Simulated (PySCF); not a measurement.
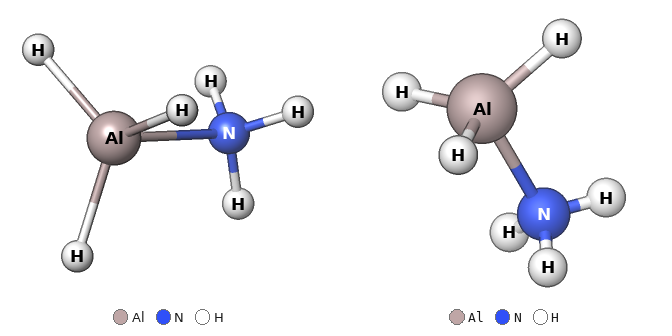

Simulated data, not a measurement (program: PySCF).

Both panels show the same species.

> Give the formula.

AlH₆N, 8 atoms: 1 aluminium, 6 hydrogen and 1 nitrogen.

> Count the bonded pairs by element.

3 Al–H, 3 N–H, 1 Al–N. Sticks follow a distance rule.

The PBE0-D4/def2-TZVP run behind this (8 atoms in its input) needed 1.7 min of wall time on 4 threads of Arm Neoverse V1. The host was shared, so the time is rough.
